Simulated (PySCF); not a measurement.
## Electronic structure of H3O3Tl in real space

```xyz
7

Tl    0.6563   -0.0205    0.1857
O    -0.4323   -0.0053    1.9629
H    -1.3663    0.0519    1.7036
O    -0.1660    0.0120   -1.7609
H    -1.1325   -0.0116   -1.6771
O     2.7318   -0.0525    0.1030
H     2.9390   -0.0621   -0.8460
```

Core potentials replace the inner electrons of Tl.

All numbers below come from RKS r2SCAN, Tl def2-SVP with ECP60, O def2-SVP, H def2-SVP; non-relativistic Hamiltonian with scalar-relativistic core potentials where named; density fitting in PySCF.

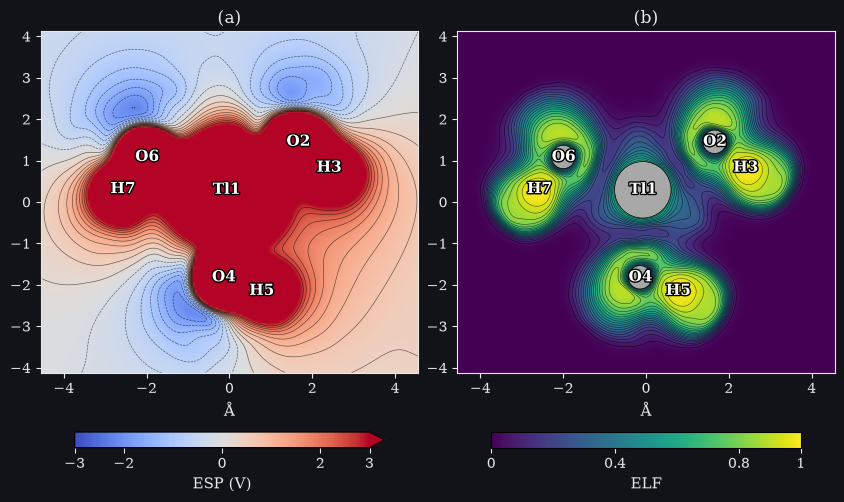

Figure 1. (a) molecular electrostatic potential; (b) ELF on the molecular plane. Grey discs cover the atomic cores in the ELF map.

What does the map show?

Answer. The section cuts through Tl, O and H sites.
Tl–O (2.08 Å): the ELF peaks at about 0.80 in the valence shell of O, 0.5 Å from its nucleus, and drops to about 0.20 between the two atoms.
O–H (0.97 Å): the ELF climbs to about 1 towards the hydrogen, as it does in any bond to H; an ordinary covalent bond to hydrogen.
The ELF also peaks beside O4, O6 and O2, away from the bonds: lone-pair regions.
In this plane, outside the dense part of the molecule, the potential is most negative (−2.1 V) near O6.

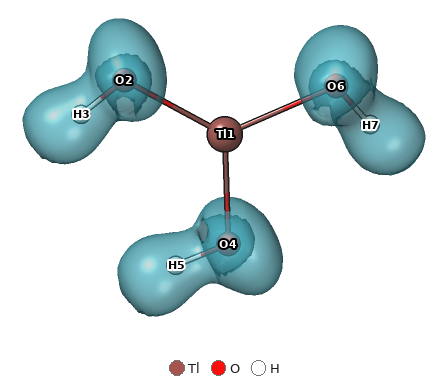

Figure 2. Isosurface of the ELF at 0.75 (cyan), seen at a tilt. Only the valence region is drawn (cores and ρ < 0.01 e/Å³ removed).

What do the ELF domains correspond to?

Answer. At this value the surface marks out three joined regions spread over several atoms (H, O), in which their bonds and any lone pairs are merged.

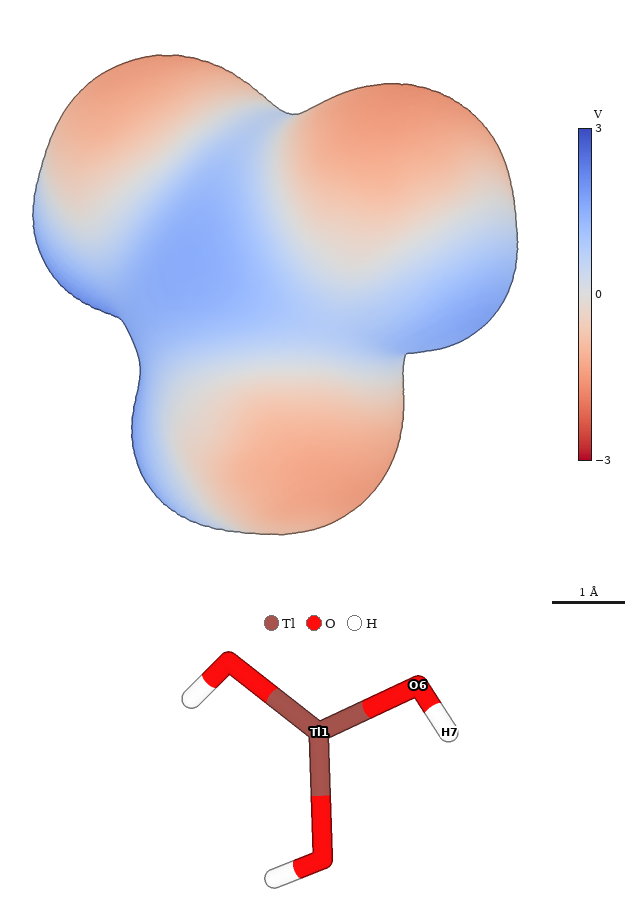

Figure 3. The molecular electrostatic potential painted on the density surface at 0.001 e/bohr³, seen at a tilt; the colour scale runs from red (negative) to blue (positive). The bare structure is drawn below in the same view.

Which sites attract a positive test charge, and which a negative one?

Answer. A positive charge is drawn to the negative regions and a negative charge to the positive ones. The most negative region (about −1.5 V) lies over O6, the most positive (about +2.1 V) over H3. O6 is a likely acceptor of a hydrogen bond.

What dipole moment does the calculation give?

Answer. Its dipole moment is 2.69 D.

Cost: the PySCF run behind this (7 atoms in its input) took 30 s (wall time) on 2 threads of AMD EPYC 7R43 (Zen 3). The host was shared, so the time is rough.
